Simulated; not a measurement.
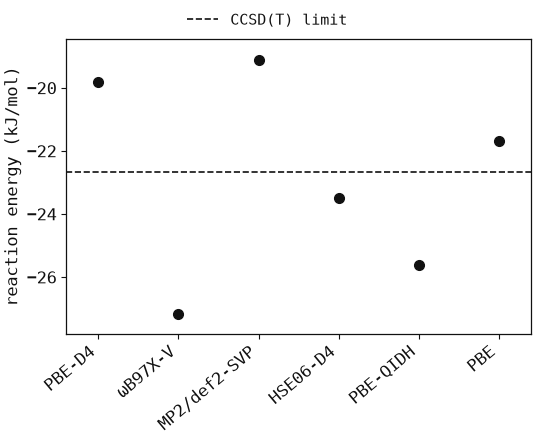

Electronic reaction energy of CH₄Br₂Si (C[SiH](Br)Br) + AlNH₃OF ([NH2][Al]([OH])[F]) → CH₄BrFSi (C[SiH](F)Br) + AlNH₃OBr ([NH2][Al]([OH])[Br]) (SMILES in brackets) at several levels (functionals in def2-TZVPP unless a basis is named), isolated molecules at PBE0-D4 triple-zeta geometries, minima by their frequencies, no zero-point or thermal terms. The line is frozen-core CCSD(T) at the basis limit (MP2 extrapolated from triple and quadruple zeta, plus CCSD(T) less MP2 in a smaller set). PBE-QIDH holds a correlation term that converges slowly with the basis, so part of the distance to the limit is basis error. No dispersion term is added to PBE-QIDH and PBE. The distance of MP2/def2-SVP to the limit includes basis error.

**What do zero-point energy and temperature add?**

Zero-point change 0.7 kJ/mol; at 298.15 K and 1 bar the CCSD(T) limit plus thermal terms gives an enthalpy of reaction of −22.1 and a free energy of −22.4 kJ/mol (harmonic PBE0-D4 modes, ideal gas).

**What range do the values span, the line included?**

From −27.2 kJ/mol (ωB97X-V) to −19.1 kJ/mol (MP2/def2-SVP).

Known limits of this run: no scalar relativity up to krypton; outer-core shells are correlated without core-valence functions, which makes the correlated values less sure.
